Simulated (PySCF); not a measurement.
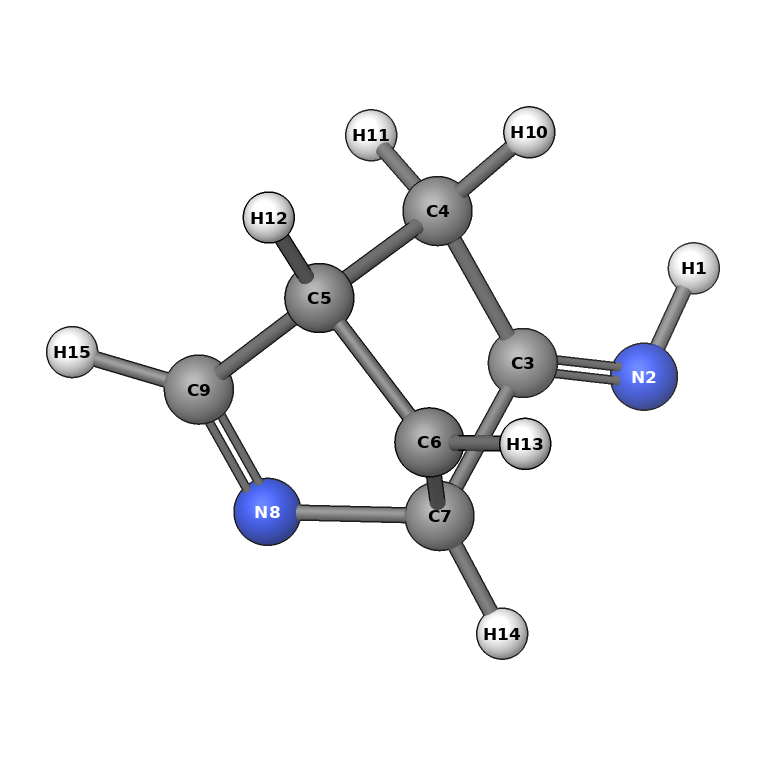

The species is neutral and a spin doublet. Computed geometry: GFN2-xTB optimisation. No frequency run is at hand to confirm it as a minimum. Level of theory: UKS B3LYP, pcH-1 on C H N, non-relativistic (PySCF 2.14.0). Fermi-contact and spin-dipolar terms alone, no spin-orbit part.

Which nucleus has the largest dipolar (anisotropic) hyperfine coupling?

13C at C6: principal values −77.9, −76.4, 154.2 MHz.

List the isotropic and dipolar parts for the nuclei with the largest dipolar parts, one of each equivalent set.

```json
{"atom": "C6", "isotope": "13C", "a_iso (MHz)": "150.5", "dipolar part (MHz)": "−77.9, −76.4, 154.2"}
{"atom": "H13", "isotope": "1H", "a_iso (MHz)": "−47.1", "dipolar part (MHz)": "−36.7, −1.0, 37.7"}
{"atom": "C4", "isotope": "13C", "a_iso (MHz)": "43.9", "dipolar part (MHz)": "−6.3, −4.6, 10.9"}
{"atom": "C3", "isotope": "13C", "a_iso (MHz)": "67.3", "dipolar part (MHz)": "−8.2, −1.3, 9.5"}
{"atom": "H12", "isotope": "1H", "a_iso (MHz)": "10.8", "dipolar part (MHz)": "−5.0, −3.4, 8.4"}
{"atom": "H14", "isotope": "1H", "a_iso (MHz)": "7.8", "dipolar part (MHz)": "−4.8, −3.3, 8.1"}
{"atom": "H10", "isotope": "1H", "a_iso (MHz)": "−1.7", "dipolar part (MHz)": "−4.4, −2.5, 6.9"}
{"atom": "N2", "isotope": "14N", "a_iso (MHz)": "6.0", "dipolar part (MHz)": "−3.6, −2.4, 6.0"}
```

Run time: the PySCF run behind this (15 atoms in its input) took 64 s of wall time on one thread of Arm Neoverse V1, with a peak memory of 1 GiB. The host was shared with other jobs.
